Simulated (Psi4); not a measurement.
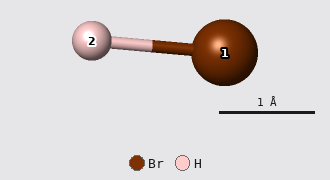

Fig. 1: The input geometry (ball-and-stick view, seen at a tilt; atoms are numbered from 1 in the order of the input). Bond lengths as drawn: Br–H 1.42 Å.

# HBr: molecular dynamics (part 1 of 2)

System: HBr.
Method: CAM-B3LYP/def2-TZVP, RKS (Psi4 1.11).

The geometry comes from this level: PBE0-D4/def2-TZVP (4 decimals).

Input (run.py)
```python
import numpy as np
from ase.calculators.psi4 import Psi4
from ase.io import read
from ase import units
from ase.md.velocitydistribution import MaxwellBoltzmannDistribution, Stationary
from ase.md.verlet import VelocityVerlet

mol = read('brh.sdf')
calc = Psi4(atoms=mol, method='cam-b3lyp', basis='def2-TZVP', memory='1600MB', num_threads=1, charge=0, multiplicity=1, label='psi4-calc', reference='rks')
mol.calc = calc

MaxwellBoltzmannDistribution(mol, temperature_K=300.0, rng=np.random.default_rng(494))
Stationary(mol)
dyn = VelocityVerlet(mol, 0.5 * units.fs)
def show():
    ep, ek = mol.get_potential_energy(), mol.get_kinetic_energy()
    print(f'step {dyn.nsteps:3d}  Epot {ep:14.6f}  Ekin {ek:9.6f}  Etot {ep + ek:14.6f} eV  T {mol.get_temperature():7.1f} K')
dyn.attach(show)
dyn.run(40)
```

File brh.sdf
```

     RDKit          3D

  2  1  0  0  0  0  0  0  0  0999 V2000
   -0.6032    0.2180   -0.3050 Br  0  0  0  0  0  0  0  0  0  0  0  0
    0.6032   -0.2180    0.3050 H   0  0  0  0  0  0  0  0  0  0  0  0
  2  1  1  0
M  END
$$$$
```

Hardware: 1 thread of Intel Xeon (Granite Rapids), 12 GiB of memory available, shared host.

Launched with:
```bash
python run.py
```

Log
```
gradient() will perform analytic gradient computation.

   => Loading Basis Set <=

    Name: DEF2-TZVP
    Role: ORBITAL
    Keyword: BASIS

         ---------------------------------------------------------
                                   SCF
                              RKS Reference
                        1 Threads,   1525 MiB Core
         ---------------------------------------------------------

  ==> Geometry <==

    Molecular point group: c1
    Full point group: C_inf_v

    Geometry (in Angstrom), charge = 0, multiplicity = 1:

       Center              X                  Y                   Z               Mass
    ------------   -----------------  -----------------  -----------------  -----------------
         BR          -0.013674412959     0.002837638257    -0.011837600582    78.918337600000
         H            1.070783026703    -0.222202948728     0.926950342772     1.007825032230

  Running in c1 symmetry.

  Rotational constants: A = ************  B =      8.03617  C =      8.03617 [cm^-1]
  Rotational constants: A = ************  B = 240918.19462  C = 240918.19462 [MHz]
  Nuclear repulsion =   12.756526365607238

  Charge       = 0
  Multiplicity = 1
  Electrons    = 36
  Nalpha       = 18
  Nbeta        = 18

  ==> Algorithm <==

  SCF Algorithm Type is DF.
  DIIS enabled.
  MOM disabled.
  Fractional occupation disabled.
  Guess Type is SAD.
  Energy threshold   = 1.00e-08
  Density threshold  = 1.00e-08
  Integral threshold = 1.00e-12

  ==> Primary Basis <==

  Basis Set: DEF2-TZVP
    Blend: DEF2-TZVP
    Number of shells: 20
    Number of basis functions: 54
    Number of Cartesian functions: 61
    Spherical Harmonics?: true
    Max angular momentum: 3

  ==> DFT Potential <==

   => LibXC <=

    Version 7.1.2

   => Composite Functional: CAM-B3LYP <=

    CAM-B3LYP Hyb-GGA Exchange-Correlation Functional

    Deriv               =              1
    GGA                 =           TRUE
    Meta                =          FALSE

    Exchange Hybrid     =           TRUE
    MP2 Hybrid          =          FALSE

   => Exchange Functionals <=

    0.3500         Becke 88 [omega = 0.3300]
    0.4600   Short-range recipe for B88 functional - erf [omega = 0.3300]

   => Exact (HF) Exchange <=

    0.4600            HF,LR [omega = 0.3300]
    0.1900               HF

   => Correlation Functionals <=

    0.1900   Vosko, Wilk & Nusair (VWN5)
    0.8100   Lee, Yang & Parr

   => LibXC Density Thresholds  <==

    XC_HYB_GGA_XC_CAM_B3LYP:  1.00E-14

   => Molecular Quadrature <=

    Radial Scheme          =       TREUTLER
    Pruning Scheme         =           NONE
    Nuclear Scheme         =       TREUTLER

    Blocking Scheme        =         OCTREE
    BS radius alpha        =              1
    Pruning alpha          =              1
    Radial Points          =             75
    Spherical Points       =            302
    Total Points           =          42511
    Total Blocks           =            377
    Max Points             =            256
    Max Functions          =             54
    Weights Tolerance      =       1.00E-15

   => Loading Basis Set <=

    Name: (DEF2-TZVP AUX)
    Role: JKFIT
    Keyword: DF_BASIS_SCF

  ==> Integral Setup <==

  DFHelper Memory: AOs need 0.020 GiB; user supplied 1.058 GiB.
  SCF_SUBTYPE=INCORE selected. In-core MEM_DF algorithm will be used.
  Using in-core AOs.

  ==> MemDFJK: Density-Fitted J/K Matrices <==

    J tasked:                   Yes
    K tasked:                   Yes
    wK tasked:                  Yes
    Omega:                3.300E-01
    Memory [MiB]:              1083
    Algorithm:                 Core
    Schwarz Cutoff:           1E-12
    Mask sparsity (%):       0.0000
    Fitting Condition:        1E-10

   => Auxiliary Basis Set <=

  Basis Set: (DEF2-TZVP AUX)
    Blend: DEF2-UNIVERSAL-JKFIT
    Number of shells: 66
    Number of basis functions: 284
    Number of Cartesian functions: 391
    Spherical Harmonics?: true
    Max angular momentum: 5

  Cached 100.0% of DFT collocation blocks in 0.059 [GiB].

  Minimum eigenvalue in the overlap matrix is 1.8800292823E-02.
  Reciprocal condition number of the overlap matrix is 4.7577844066E-03.
    Using symmetric orthogonalization.

  ==> Pre-Iterations <==

  SCF Guess: Superposition of Atomic Densities via on-the-fly atomic UHF (no occupation information).

   -------------------------
    Irrep   Nso     Nmo
   -------------------------
     A         54      54
   -------------------------
    Total      54      54
   -------------------------

  ==> Iterations <==

                           Total Energy        Delta E     RMS |[F,P]|

   @DF-RKS iter SAD: -2573.31556072017702   -2.57332e+03   0.00000e+00
   @DF-RKS iter   1: -2574.56461367680686   -1.24905e+00   2.72526e-02 ADIIS/DIIS
   @DF-RKS iter   2: -2574.64077297621770   -7.61593e-02   2.44062e-02 ADIIS/DIIS
   @DF-RKS iter   3: -2574.88245488861639   -2.41682e-01   4.92357e-04 ADIIS/DIIS
   @DF-RKS iter   4: -2574.88265623940606   -2.01351e-04   1.71338e-04 ADIIS/DIIS
   @DF-RKS iter   5: -2574.88270669435269   -5.04549e-05   1.10066e-05 DIIS
   @DF-RKS iter   6: -2574.88270709527205   -4.00919e-07   2.53512e-06 DIIS
   @DF-RKS iter   7: -2574.88270710825282   -1.29808e-08   6.86379e-07 DIIS
   @DF-RKS iter   8: -2574.88270710888855   -6.35737e-10   3.22684e-08 DIIS
   @DF-RKS iter   9: -2574.88270710889310   -4.54747e-12   3.47976e-09 DIIS
  Energy and wave function converged.

  ==> Post-Iterations <==

   Electrons on quadrature grid:
      Ntotal   =   35.9999998207 ; deviation = -1.793e-07

    Orbital Energies [Eh]
    ---------------------

    Doubly Occupied:

       1A   -482.933257     2A    -62.575953     3A    -56.393887
       4A    -56.390311     5A    -56.390311     6A     -8.778423
       7A     -6.609925     8A     -6.598384     9A     -6.598384
      10A     -2.726507    11A     -2.722837    12A     -2.722837
      13A     -2.713731    14A     -2.713731    15A     -0.874872
      16A     -0.505809    17A     -0.371197    18A     -0.371197

    Virtual:

      19A      0.021978    20A      0.207329    21A      0.288736
      22A      0.288736    23A      0.288817    24A      0.325325
      25A      0.325325    26A      0.357282    27A      0.357282
      28A      0.556167    29A      0.743227    30A      1.304129
      31A      1.323288    32A      1.323288    33A      1.373444
      34A      1.373444    35A      1.391531    36A      1.391531
      37A      1.576788    38A      1.576788    39A      1.594667
      40A      1.594667    41A      1.617181    42A      1.626609
      43A      1.626609    44A      1.729218    45A      2.029323
      46A      2.029323    47A      2.405915    48A      2.847172
      49A      4.015203    50A      4.015203    51A      4.033176
      52A      4.033176    53A      4.217171    54A      7.279207

    Final Occupation by Irrep:
              A
    DOCC [    18 ]
    NA   [    18 ]
    NB   [    18 ]

  @DF-RKS Final Energy: -2574.88270710889310

   => Energetics <=

    Nuclear Repulsion Energy =             12.7565263656072378
    One-Electron Energy =               -3607.8001791056403817
    Two-Electron Energy =                1091.9021472718641235
    DFT Exchange-Correlation Energy =     -71.7412016407242419
    Empirical Dispersion Energy =           0.0000000000000000
    VV10 Nonlocal Energy =                  0.0000000000000000
    Total Energy =                      -2574.8827071088931007

Computation Completed

Properties will be evaluated at   0.000000,   0.000000,   0.000000 [a0]

Properties computed using the SCF density matrix

 Multipole Moments:

 ------------------------------------------------------------------------------------
     Multipole            Electronic (a.u.)      Nuclear  (a.u.)        Total (a.u.)
 ------------------------------------------------------------------------------------

 L = 1.  Multiply by 2.5417464519 to convert [e a0] to [Debye]
 Dipole X            :         -0.8331461            1.1190553            0.2859093
 Dipole Y            :          0.1728898           -0.2322201           -0.0593303
 Dipole Z            :         -0.7212339            0.9687385            0.2475046
 Magnitude           :                                                    0.3827828

 ------------------------------------------------------------------------------------

	total time  =          1 seconds =       0.02 minutes

         ------------------------------------------------------------
                                   SCF GRAD
         ------------------------------------------------------------

  ==> Geometry <==

    Molecular point group: c1
    Full point group: C_inf_v

    Geometry (in Angstrom), charge = 0, multiplicity = 1:

       Center              X                  Y                   Z               Mass
    ------------   -----------------  -----------------  -----------------  -----------------
         BR          -0.013674412959     0.002837638257    -0.011837600582    78.918337600000
         H            1.070783026703    -0.222202948728     0.926950342772     1.007825032230

  Nuclear repulsion =   12.756526365607238

  ==> Basis Set <==

  Basis Set: DEF2-TZVP
    Blend: DEF2-TZVP
    Number of shells: 20
    Number of basis functions: 54
    Number of Cartesian functions: 61
    Spherical Harmonics?: true
    Max angular momentum: 3

  ==> DFJKGrad: Density-Fitted SCF Gradients <==

    Gradient:                    1
    J tasked:                  Yes
    K tasked:                  Yes
    wK tasked:                 Yes
    Omega:               3.300E-01
    Integrals threads:           1
    Memory [MiB]:             1144
    Schwarz Cutoff:          1E-12
    Fitting Condition:       1E-10

   => Auxiliary Basis Set <=

  Basis Set: (DEF2-TZVP AUX)
    Blend: DEF2-UNIVERSAL-JKFIT
    Number of shells: 66
    Number of basis functions: 284
    Number of Cartesian functions: 391
    Spherical Harmonics?: true
    Max angular momentum: 5

  ==> DFT Potential <==

   => LibXC <=

    Version 7.1.2

   => Composite Functional: CAM-B3LYP <=

    CAM-B3LYP Hyb-GGA Exchange-Correlation Functional

    Deriv               =              1
    GGA                 =           TRUE
    Meta                =          FALSE

    Exchange Hybrid     =           TRUE
    MP2 Hybrid          =          FALSE

   => Exchange Functionals <=

    0.3500         Becke 88 [omega = 0.3300]
    0.4600   Short-range recipe for B88 functional - erf [omega = 0.3300]

   => Exact (HF) Exchange <=

    0.4600            HF,LR [omega = 0.3300]
    0.1900               HF

   => Correlation Functionals <=

    0.1900   Vosko, Wilk & Nusair (VWN5)
    0.8100   Lee, Yang & Parr

   => LibXC Density Thresholds  <==

    XC_HYB_GGA_XC_CAM_B3LYP:  1.00E-14

   => Molecular Quadrature <=

    Radial Scheme          =       TREUTLER
    Pruning Scheme         =           NONE
    Nuclear Scheme         =       TREUTLER

    Blocking Scheme        =         OCTREE
    BS radius alpha        =              1
    Pruning alpha          =              1
    Radial Points          =             75
    Spherical Points       =            302
    Total Points           =          42511
    Total Blocks           =            377
    Max Points             =            256
    Max Functions          =             54
    Weights Tolerance      =       1.00E-15

  -Total Gradient:
     Atom            X                  Y                   Z
    ------   -----------------  -----------------  -----------------
       1       -0.011394758118     0.002364576944    -0.009864159857
       2        0.011389905991    -0.002363570058     0.009859959492

	total time  =          1 seconds =       0.02 minutes
```

The Psi4 run behind this (2 atoms in its input) took 56 s of wall time on one thread of Intel Xeon 6975P-C (Granite Rapids). The machine was shared, so the time is rough.
